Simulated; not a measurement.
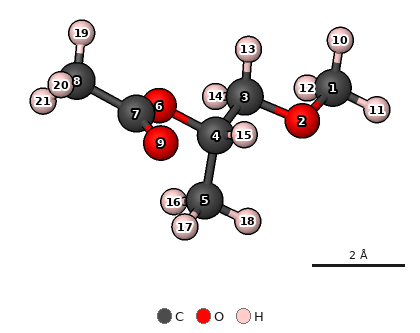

The structure as given in the input (ball-and-stick view, seen at a tilt; atoms are numbered from 1 in the order of the input). Bond lengths as drawn: C–C 1.50 to 1.51 Å, C–H 1.09 to 1.10 Å and C–O 1.20 to 1.44 Å.

# Geometry relaxation of C6H12O3

- system: C6H12O3, SMILES COCC(C)OC(C)=O
- method: HF/3-21G, RHF

The geometry comes from this level: PBE0-D4/def2-TZVP. Figures and captions count atoms from 1; the log counts them from 0 in places.

### Input
```yaml
crystal:
  periodic: [false, false, false]
  atoms:
    - symbol: C
      position_ang: [-1.731170, -2.453470, 1.833700]
    - symbol: O
      position_ang: [-1.292600, -1.858810, 0.644060]
    - symbol: C
      position_ang: [-0.538080, -0.702370, 0.870560]
    - symbol: C
      position_ang: [-0.112060, -0.144300, -0.471040]
    - symbol: C
      position_ang: [0.788760, -1.076400, -1.244270]
    - symbol: O
      position_ang: [0.576860, 1.076600, -0.156840]
    - symbol: C
      position_ang: [0.576270, 2.034290, -1.096230]
    - symbol: C
      position_ang: [1.355220, 3.228900, -0.637360]
    - symbol: O
      position_ang: [0.025320, 1.932110, -2.158440]
    - symbol: H
      position_ang: [-2.373140, -1.773390, 2.410520]
    - symbol: H
      position_ang: [-2.305490, -3.340330, 1.566020]
    - symbol: H
      position_ang: [-0.885950, -2.753300, 2.468620]
    - symbol: H
      position_ang: [-1.128830, 0.053340, 1.409380]
    - symbol: H
      position_ang: [0.351420, -0.927220, 1.480500]
    - symbol: H
      position_ang: [-0.997260, 0.099130, -1.062890]
    - symbol: H
      position_ang: [1.705990, -1.271800, -0.682690]
    - symbol: H
      position_ang: [1.046680, -0.644460, -2.211580]
    - symbol: H
      position_ang: [0.274880, -2.024110, -1.409690]
    - symbol: H
      position_ang: [0.987950, 3.569860, 0.331850]
    - symbol: H
      position_ang: [1.271230, 4.023090, -1.374780]
    - symbol: H
      position_ang: [2.404030, 2.952640, -0.509400]
basis:
  gaussian: {orbitals: 3-21G.json}
hamiltonian: {xc: hf}
relax: {f_tol: 0.002}
output: {orbitals: {seedname: orbitals}}
```

Hardware: 1 thread of Arm Neoverse V1, 24 GiB of memory available, shared host.

Command:
```bash
dft run run.yaml --threads 1 --pin off --max-ram 3480MiB --events-out events.jsonl --progress --plain --runs-dir runs
```

### The program's output
```
The last accepted step is kept in runs//last_step.txt (removed where the run ends without a failure and the disk answers)
Functional definition: HF
  name "HF"
  exchange = exact_x
  correlation = 0
1361 factors; integrals over basis functions are off by at most 5.2e-4 eV
mean field evaluation 1: about -12409.5314 eV, gradient 4.5e1 eV
mean field evaluation 2: about -12410.1206 eV, gradient 4.6e1 eV
mean field evaluation 4: about -12414.7597 eV, gradient 5.2e0 eV
mean field evaluation 8: about -12414.8481 eV, gradient 4.8e-1 eV
mean field -12414.85020445 eV, -456.2373299259 hartree, gradient 3.7e-5 eV, S^2 0.000000; 0 other end points of the search recorded, 0 dependent functions left out
the calculation of the forces begins
reference -12414.85020445 eV, -456.2373299259 hartree; 36, 36 occupied and 69, 69 virtual orbitals, 1361 factors
relax step   1: F+E_penalty+E_count = -12414.85020445 eV  Δ(F+E_penalty+E_count) = +0.000e0 eV  max|allowed force component| = 1.200e0 eV/Å  Δτ_max = 0.0000 Å  (39 SCF iters, accepted)
these checks for a lower state are left out or cut short: starts, cluster_reference, orbital_swaps, neighbouring_geometries, increment
1361 factors; integrals over basis functions are off by at most 5.2e-4 eV
mean field evaluation 16: about -12414.9580 eV, gradient 1.2e0 eV
mean field -12414.96112729 eV, -456.2414062651 hartree, gradient 6.7e-6 eV, S^2 0.000000; 0 other end points of the search recorded, 0 dependent functions left out
[... from here on the field's lines of each further geometry are left out, up to the last ...]
relax step   2: F+E_penalty+E_count = -12414.96112729 eV  Δ(F+E_penalty+E_count) = -1.109e-1 eV  max|allowed force component| = 5.902e-1 eV/Å  Δτ_max = 0.0754 Å  (40 SCF iters, accepted)
relax step   3: F+E_penalty+E_count = -12414.97840749 eV  Δ(F+E_penalty+E_count) = -1.728e-2 eV  max|allowed force component| = 9.373e-2 eV/Å  Δτ_max = 0.0417 Å  (40 SCF iters, accepted)
relax step   4: F+E_penalty+E_count = -12414.97954634 eV  Δ(F+E_penalty+E_count) = -1.139e-3 eV  max|allowed force component| = 1.763e-1 eV/Å  Δτ_max = 0.0391 Å  (40 SCF iters, accepted)
relax step   5: F+E_penalty+E_count = -12414.97943443 eV  Δ(F+E_penalty+E_count) = +1.119e-4 eV  max|allowed force component| = 1.712e-1 eV/Å  Δτ_max = 0.0798 Å  (41 SCF iters, rejected (line search))
relax step   6: F+E_penalty+E_count = -12414.98197118 eV  Δ(F+E_penalty+E_count) = -2.425e-3 eV  max|allowed force component| = 4.237e-2 eV/Å  Δτ_max = 0.0389 Å  (41 SCF iters, accepted)
relax step   7: F+E_penalty+E_count = -12414.98279056 eV  Δ(F+E_penalty+E_count) = -8.194e-4 eV  max|allowed force component| = 5.746e-2 eV/Å  Δτ_max = 0.0530 Å  (41 SCF iters, accepted)
relax step   8: F+E_penalty+E_count = -12414.98310471 eV  Δ(F+E_penalty+E_count) = -3.142e-4 eV  max|allowed force component| = 1.911e-2 eV/Å  Δτ_max = 0.0125 Å  (41 SCF iters, accepted)
relax step   9: F+E_penalty+E_count = -12414.98333807 eV  Δ(F+E_penalty+E_count) = -2.334e-4 eV  max|allowed force component| = 1.806e-2 eV/Å  Δτ_max = 0.0210 Å  (40 SCF iters, accepted)
relax step  10: F+E_penalty+E_count = -12414.98342310 eV  Δ(F+E_penalty+E_count) = -8.503e-5 eV  max|allowed force component| = 1.315e-2 eV/Å  Δτ_max = 0.0121 Å  (41 SCF iters, accepted)
relax step  11: F+E_penalty+E_count = -12414.98354560 eV  Δ(F+E_penalty+E_count) = -1.225e-4 eV  max|allowed force component| = 9.211e-3 eV/Å  Δτ_max = 0.0238 Å  (40 SCF iters, accepted)
relax step  12: F+E_penalty+E_count = -12414.98361108 eV  Δ(F+E_penalty+E_count) = -6.547e-5 eV  max|allowed force component| = 2.805e-2 eV/Å  Δτ_max = 0.0211 Å  (41 SCF iters, accepted)
relax step  13: F+E_penalty+E_count = -12414.98312848 eV  Δ(F+E_penalty+E_count) = +4.826e-4 eV  max|allowed force component| = 9.150e-2 eV/Å  Δτ_max = 0.0506 Å  (40 SCF iters, rejected (line search))
relax step  14: F+E_penalty+E_count = -12414.98368961 eV  Δ(F+E_penalty+E_count) = -7.853e-5 eV  max|allowed force component| = 6.643e-3 eV/Å  Δτ_max = 0.0095 Å  (41 SCF iters, accepted)
relax step  15: F+E_penalty+E_count = -12414.98369800 eV  Δ(F+E_penalty+E_count) = -8.395e-6 eV  max|allowed force component| = 4.224e-3 eV/Å  Δτ_max = 0.0047 Å  (41 SCF iters, accepted)
relax step  16: F+E_penalty+E_count = -12414.98370119 eV  Δ(F+E_penalty+E_count) = -3.188e-6 eV  max|allowed force component| = 2.101e-3 eV/Å  Δτ_max = 0.0026 Å  (41 SCF iters, accepted)
the calculation of the forces begins
reference -12414.98370269 eV, -456.2422358956 hartree; 36, 36 occupied and 69, 69 virtual orbitals, 1361 factors
relax step  17: F+E_penalty+E_count = -12414.98370269 eV  Δ(F+E_penalty+E_count) = -1.501e-6 eV  max|allowed force component| = 1.245e-3 eV/Å  Δτ_max = 0.0014 Å  (41 SCF iters, accepted)
1361 factors; integrals over basis functions are off by at most 5.4e-4 eV
mean field evaluation 160: about -12414.9805 eV, gradient 1.2e0 eV
```

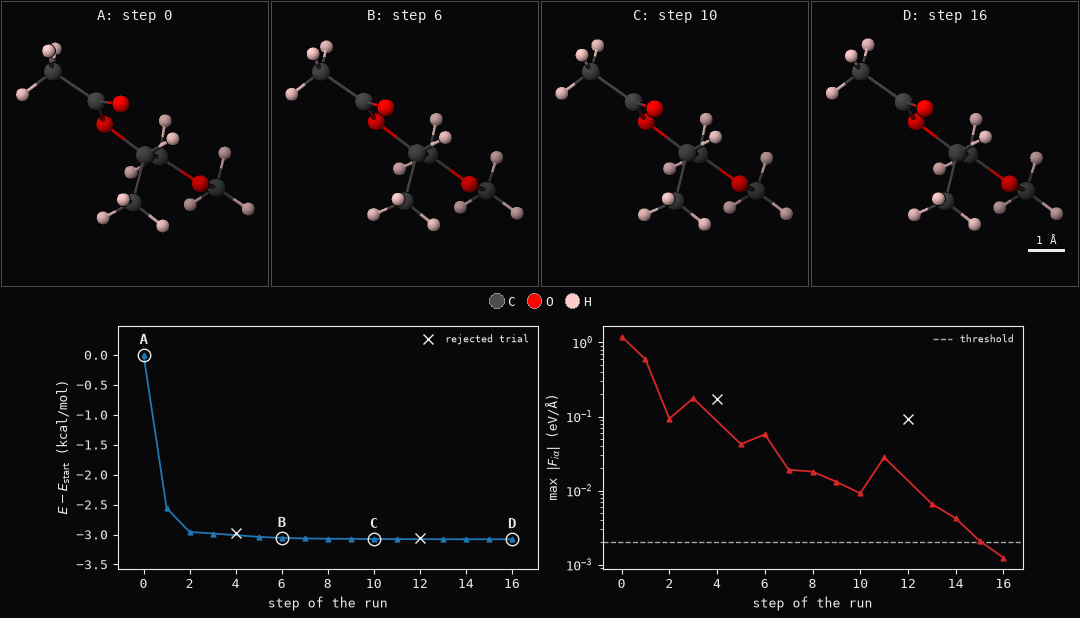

Frames of the relaxation (ball-and-stick view, seen at a tilt) above the curves, on which the letters mark them (the first geometry is step 0 here and step 1 in the log).

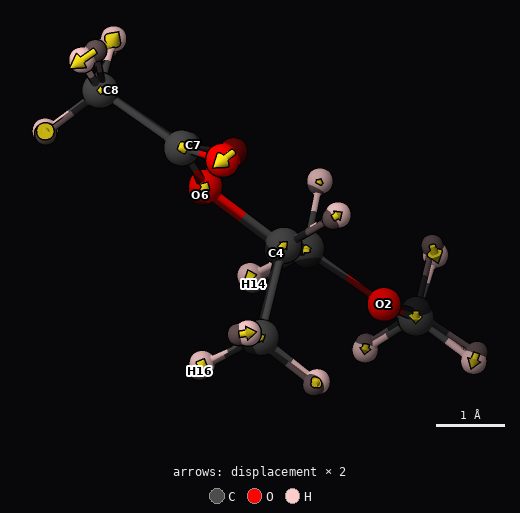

Start (faint) and end (solid) with the displacements as yellow arrows, magnified 2 times (ball-and-stick view, seen at a tilt). The two geometries are laid on each other by the best rigid fit. H20 moves most after the best rigid fit: 0.25 Å. Largest moves by element: H 0.25 Å, O 0.24 Å, C 0.11 Å. Distances before and after: C1–O2 1.400 → 1.434 Å, C4–O6 1.437 → 1.463 Å, C3–H13 1.100 → 1.084 Å, C1–H10 1.099 → 1.085 Å. Among the angles that change: C1–O2–C3 112.5° → 115.1°, C4–O6–C7 117.0° → 119.6°, O2–C3–C4 108.2° → 105.9°. The energy falls by 3.08 kcal/mol in 16 geometry steps. The largest force component goes from 1.2 to 0.0012 eV/Å. The line search rejected the trial steps at points 4, 12 (counted from 0) and went back. (Atoms are counted from 1 in the order of the input.)

```
mean field -12414.98370269 eV, -456.2422358956 hartree, gradient 6.8e-6 eV, S^2 0.000000; 1 other end points of the search recorded, 0 dependent functions left out
the calculation of the forces begins
reference -12414.98370269 eV, -456.2422358956 hartree; 36, 36 occupied and 69, 69 virtual orbitals, 1361 factors
Total energy: -12414.98370269 eV, -456.2422358956 hartree
Atom 0 at    -1.690722    -2.549361     1.860657 Å, force     0.000055     0.000333    -0.000555 eV/Å
Atom 1 at    -1.274463    -1.861665     0.673671 Å, force     0.000198     0.000250     0.000209 eV/Å
Atom 2 at    -0.557805    -0.642661     0.898369 Å, force     0.000050    -0.000176     0.000779 eV/Å
Atom 3 at    -0.195469    -0.112847    -0.476961 Å, force     0.000508    -0.000427    -0.000665 eV/Å
Atom 4 at     0.703079    -1.068860    -1.248660 Å, force     0.000168     0.000288    -0.000812 eV/Å
Atom 5 at     0.510827     1.134754    -0.183473 Å, force    -0.000664    -0.000140    -0.000178 eV/Å
Atom 6 at     0.659925     2.062216    -1.157348 Å, force    -0.000028     0.001128     0.001245 eV/Å
Atom 7 at     1.409790     3.255036    -0.636883 Å, force    -0.000351    -0.000510    -0.000206 eV/Å
Atom 8 at     0.232047     1.910231    -2.271986 Å, force     0.000144    -0.000480    -0.000649 eV/Å
Atom 9 at    -2.362246    -1.938472     2.455428 Å, force    -0.000063     0.000018     0.000067 eV/Å
Atom 10 at    -2.208288    -3.440007     1.539457 Å, force     0.000028    -0.000056    -0.000044 eV/Å
Atom 11 at    -0.839379    -2.828843     2.473135 Å, force    -0.000090    -0.000075     0.000162 eV/Å
Atom 12 at    -1.168549     0.081553     1.425400 Å, force     0.000170     0.000151    -0.000020 eV/Å
Atom 13 at     0.347290    -0.814513     1.470026 Å, force    -0.000041    -0.000147     0.000108 eV/Å
Atom 14 at    -1.086897     0.110281    -1.040396 Å, force    -0.000190    -0.000063     0.000074 eV/Å
Atom 15 at     1.637810    -1.198236    -0.715418 Å, force     0.000016    -0.000307    -0.000005 eV/Å
Atom 16 at     0.906301    -0.678376    -2.236234 Å, force    -0.000161    -0.000085     0.000323 eV/Å
Atom 17 at     0.204275    -2.023636    -1.329552 Å, force    -0.000152    -0.000059     0.000199 eV/Å
Atom 18 at     0.872310     3.678281     0.202132 Å, force    -0.000297    -0.000047     0.000315 eV/Å
Atom 19 at     1.518444     3.987248    -1.420679 Å, force     0.000229     0.000251    -0.000385 eV/Å
Atom 20 at     2.381752     2.937877    -0.280685 Å, force     0.000469     0.000153     0.000037 eV/Å
Dipole moment:     0.121079    -0.004621     0.711877 e Å
```

### Trajectory as extended XYZ (Å, eV, eV/Å), 5 of the 17 frames kept, from step=1 to step=17
```
21
Properties=species:S:1:pos:R:3:forces:R:3 step=1 energy=-12414.85020
C    -1.7312   -2.4535    1.8337   -0.6715  -0.9603   1.1710
O    -1.2926   -1.8588    0.6441   -0.1082  -0.2627  -0.9535
C    -0.5381   -0.7024    0.8706    0.8518   1.1999   0.7219
C    -0.1121   -0.1443   -0.4710   -1.1650  -0.5659  -0.2566
C     0.7888   -1.0764   -1.2443    0.3897  -0.5777  -0.3267
O     0.5769    1.0766   -0.1568    0.1785   0.1504   0.1642
C     0.5763    2.0343   -1.0962    0.4121   1.0004  -0.0356
C     1.3552    3.2289   -0.6374    0.2905   0.4285   0.1873
O     0.0253    1.9321   -2.1584   -0.1833  -0.2623  -0.2155
H    -2.3731   -1.7734    2.4105    0.2495  -0.2797  -0.1808
H    -2.3055   -3.3403    1.5660    0.1896   0.2958   0.1302
H    -0.8860   -2.7533    2.4686   -0.3458   0.1115  -0.2014
H    -1.1288    0.0533    1.4094    0.2972  -0.2781  -0.2514
H     0.3514   -0.9272    1.4805   -0.3656   0.1871  -0.3104
H    -0.9973    0.0991   -1.0629    0.3888  -0.1902   0.2781
H     1.7060   -1.2718   -0.6827   -0.2628   0.1150  -0.1558
H     1.0467   -0.6445   -2.2116   -0.0653  -0.1002   0.2643
H     0.2749   -2.0241   -1.4097    0.1167   0.3132   0.0866
H     0.9879    3.5699    0.3318    0.0679  -0.1352  -0.2962
H     1.2712    4.0231   -1.3748    0.0285  -0.2400   0.2249
H     2.4040    2.9526   -0.5094   -0.2933   0.0506  -0.0445
21
Properties=species:S:1:pos:R:3:forces:R:3 step=5 energy=-12414.97943 accepted=F
C    -1.6987   -2.5385    1.8518   -0.0491  -0.0681   0.0430
O    -1.2683   -1.8651    0.6634    0.0068  -0.0026   0.0626
C    -0.5585   -0.6440    0.8924   -0.0107   0.0338  -0.0667
C    -0.1912   -0.1191   -0.4826   -0.0621  -0.0101  -0.0079
C     0.7255   -1.0738   -1.2352    0.0459   0.0061   0.0049
O     0.4904    1.1375   -0.1870    0.1295  -0.0452   0.1585
C     0.6255    2.0734   -1.1477    0.0586   0.1072  -0.1712
C     1.4091    3.2487   -0.6360   -0.0168  -0.0243   0.0024
O     0.1776    1.9377   -2.2568   -0.0244  -0.0072  -0.0198
H    -2.3599   -1.9129    2.4439   -0.0064  -0.0109  -0.0275
H    -2.2303   -3.4229    1.5349   -0.0012   0.0129   0.0097
H    -0.8549   -2.8289    2.4689    0.0232  -0.0043  -0.0003
H    -1.1769    0.0786    1.4131    0.0049  -0.0042  -0.0069
H     0.3458   -0.8068    1.4692   -0.0321  -0.0223  -0.0011
H    -1.0763    0.0923   -1.0588   -0.0470  -0.0359   0.0105
H     1.6594   -1.1800   -0.6947   -0.0052   0.0083  -0.0102
H     0.9298   -0.7009   -2.2300   -0.0104   0.0071   0.0120
H     0.2426   -2.0389   -1.2986   -0.0037   0.0386  -0.0125
H     0.9498    3.6280    0.2661   -0.0175   0.0009   0.0295
H     1.4500    4.0169   -1.3906    0.0026   0.0038  -0.0214
H     2.4097    2.9185   -0.3855    0.0151   0.0166   0.0124
21
Properties=species:S:1:pos:R:3:forces:R:3 step=9 energy=-12414.98334
C    -1.6973   -2.5484    1.8589    0.0015   0.0012   0.0006
O    -1.2708   -1.8655    0.6728   -0.0028   0.0031  -0.0017
C    -0.5594   -0.6435    0.8987   -0.0003  -0.0019   0.0050
C    -0.1943   -0.1137   -0.4758    0.0042   0.0010   0.0014
C     0.7102   -1.0672   -1.2438   -0.0006   0.0025  -0.0008
O     0.5072    1.1367   -0.1813   -0.0061  -0.0034  -0.0181
C     0.6566    2.0626   -1.1571    0.0083  -0.0055   0.0137
C     1.4101    3.2545   -0.6397    0.0029  -0.0003   0.0004
O     0.2311    1.9077   -2.2722   -0.0057   0.0016   0.0015
H    -2.3736   -1.9348    2.4455    0.0008  -0.0009   0.0004
H    -2.2127   -3.4401    1.5370    0.0011  -0.0001  -0.0013
H    -0.8513   -2.8259    2.4796   -0.0009   0.0005   0.0005
H    -1.1748    0.0790    1.4227   -0.0005   0.0007   0.0000
H     0.3440   -0.8115    1.4741    0.0022   0.0001   0.0003
H    -1.0848    0.1057   -1.0420    0.0017   0.0010  -0.0007
H     1.6452   -1.1893   -0.7092    0.0000  -0.0025   0.0003
H     0.9121   -0.6784   -2.2322    0.0018  -0.0002  -0.0007
H     0.2171   -2.0251   -1.3224   -0.0011   0.0007   0.0009
H     0.9125    3.6410    0.2400   -0.0012   0.0031  -0.0046
H     1.4664    4.0105   -1.4063    0.0010   0.0002   0.0009
H     2.4065    2.9456   -0.3472   -0.0062  -0.0008   0.0018
21
Properties=species:S:1:pos:R:3:forces:R:3 step=13 energy=-12414.98313 accepted=F
C    -1.6844   -2.5507    1.8612   -0.0004  -0.0027  -0.0033
O    -1.2782   -1.8581    0.6734   -0.0053  -0.0100   0.0150
C    -0.5609   -0.6397    0.8977    0.0033  -0.0065  -0.0154
C    -0.1979   -0.1119   -0.4785   -0.0054   0.0007   0.0049
C     0.6988   -1.0698   -1.2500    0.0004  -0.0062   0.0023
O     0.5101    1.1340   -0.1848   -0.0169   0.0292   0.0128
C     0.6577    2.0638   -1.1563    0.0915  -0.0374  -0.0446
C     1.4107    3.2544   -0.6349    0.0037   0.0462   0.0397
O     0.2349    1.9116   -2.2730   -0.0298   0.0125   0.0182
H    -2.3532   -1.9437    2.4630    0.0006   0.0001  -0.0025
H    -2.2018   -3.4417    1.5405   -0.0011   0.0001   0.0016
H    -0.8279   -2.8301    2.4666   -0.0020   0.0008  -0.0014
H    -1.1710    0.0854    1.4243    0.0013  -0.0002  -0.0023
H     0.3442   -0.8119    1.4693   -0.0015   0.0014  -0.0024
H    -1.0886    0.1127   -1.0425   -0.0020  -0.0025   0.0036
H     1.6327   -1.2029   -0.7162   -0.0010   0.0033   0.0002
H     0.9040   -0.6796   -2.2373   -0.0014   0.0018   0.0027
H     0.1971   -2.0231   -1.3317    0.0005   0.0008  -0.0009
H     0.8557    3.6974    0.1850    0.0450  -0.0173  -0.0502
H     1.5477    3.9744   -1.4278   -0.0101  -0.0367   0.0525
H     2.3704    2.9295   -0.2481   -0.0695   0.0226  -0.0305
21
Properties=species:S:1:pos:R:3:forces:R:3 step=17 energy=-12414.98370
C    -1.6907   -2.5494    1.8607    0.0001   0.0003  -0.0006
O    -1.2745   -1.8617    0.6737    0.0002   0.0003   0.0002
C    -0.5578   -0.6427    0.8984    0.0001  -0.0002   0.0008
C    -0.1955   -0.1128   -0.4770    0.0005  -0.0004  -0.0007
C     0.7031   -1.0689   -1.2487    0.0002   0.0003  -0.0008
O     0.5108    1.1348   -0.1835   -0.0007  -0.0001  -0.0002
C     0.6599    2.0622   -1.1573    0.0000   0.0011   0.0012
C     1.4098    3.2550   -0.6369   -0.0004  -0.0005  -0.0002
O     0.2320    1.9102   -2.2720    0.0001  -0.0005  -0.0006
H    -2.3622   -1.9385    2.4554   -0.0001   0.0000   0.0001
H    -2.2083   -3.4400    1.5395    0.0000  -0.0001   0.0000
H    -0.8394   -2.8288    2.4731   -0.0001  -0.0001   0.0002
H    -1.1685    0.0816    1.4254    0.0002   0.0002   0.0000
H     0.3473   -0.8145    1.4700    0.0000  -0.0001   0.0001
H    -1.0869    0.1103   -1.0404   -0.0002  -0.0001   0.0001
H     1.6378   -1.1982   -0.7154    0.0000  -0.0003   0.0000
H     0.9063   -0.6784   -2.2362   -0.0002  -0.0001   0.0003
H     0.2043   -2.0236   -1.3296   -0.0002  -0.0001   0.0002
H     0.8723    3.6783    0.2021   -0.0003   0.0000   0.0003
H     1.5184    3.9872   -1.4207    0.0002   0.0003  -0.0004
H     2.3818    2.9379   -0.2807    0.0005   0.0002   0.0000
```

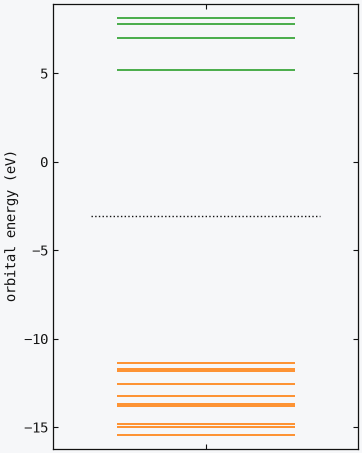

Orbital energies near the frontier; the dotted line parts filled from empty levels, and levels within 0.02 eV of each other stand side by side. Highest filled −11.39 eV, lowest empty 5.22 eV, 16.61 eV apart.

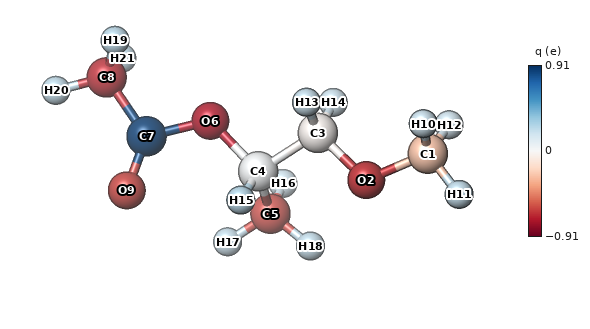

Mulliken charges, as the colour of each atom (ball-and-stick view, seen at a tilt; atoms are numbered from 1 in the order of the input). By element: C −0.68 to +0.87, O −0.72 to −0.61 and H +0.18 to +0.26 e.

### Results in brief

| quantity | value |
| --- | --- |
| outcome | converged |
| total energy | −456.242236 hartree |
| basis functions | 105 |
| largest force | 0.002 eV/Å |
| SCF solution under orbital rotations | stable |
| HOMO | −11.39 eV |
| LUMO | 5.22 eV |
| dipole moment | 3.47 D |
| wall time | 57 s |
| peak memory | 0.26 GiB |
